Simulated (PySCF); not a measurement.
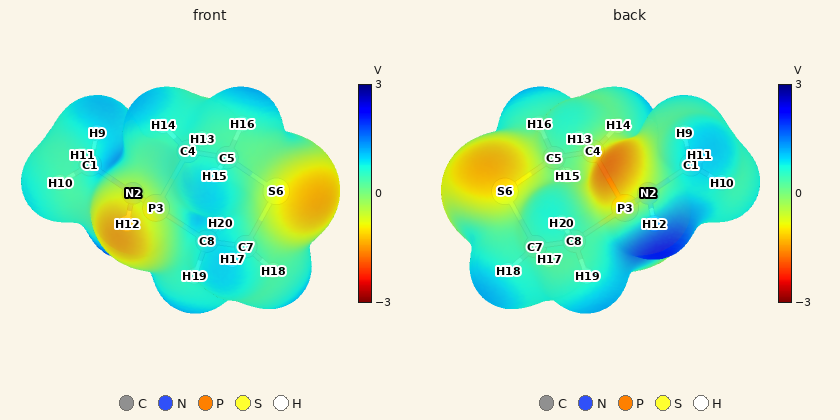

*C5H12NPS. The electrostatic potential painted on the density surface at 0.004 e/bohr³, seen from the front and from behind; red is negative and blue positive.*

Geometry: GFN2-xTB.

These are results of PBE0/pcSseg-1, SCF density, gas phase, non-relativistic (PySCF), not measurements.

```xyz
20

C     2.9563    0.0573    0.4412
N     1.7685    0.5980   -0.2071
P     0.2889    0.5014    0.6789
C    -0.1158   -1.2706    0.2456
C    -1.5958   -1.5522    0.4281
S    -2.6148   -0.7458   -0.8460
C    -2.2182    0.9888   -0.4654
C    -0.7439    1.2935   -0.6536
H     2.7650   -0.9804    0.7099
H     3.2564    0.5994    1.3441
H     3.7825    0.0828   -0.2705
H     1.9351    1.5720   -0.4542
H     0.1980   -1.4636   -0.7841
H     0.4512   -1.9261    0.9144
H    -1.9486   -1.2091    1.4035
H    -1.8118   -2.6165    0.3274
H    -2.5377    1.1888    0.5597
H    -2.8329    1.5752   -1.1492
H    -0.5924    2.3771   -0.5972
H    -0.3950    0.9407   -1.6284
```

Describe the electrostatic potential map.

The most negative region (about −1.7 V, or −39 kcal/mol for a unit charge) lies over N2, the most positive (about +2.1 V, or +48 kcal/mol for a unit charge) over H12. N2 is a likely acceptor of a hydrogen bond.

What dipole moment does the calculation give?

Its dipole moment is 2.05 D.

Cost: the PBE0/pcSseg-1 NMR shielding run behind this (20 atoms in its input) took 47 s of wall time on one thread of Arm Neoverse V1, with a peak memory of 0.93 GiB. The host was shared with other jobs, which can slow a run.
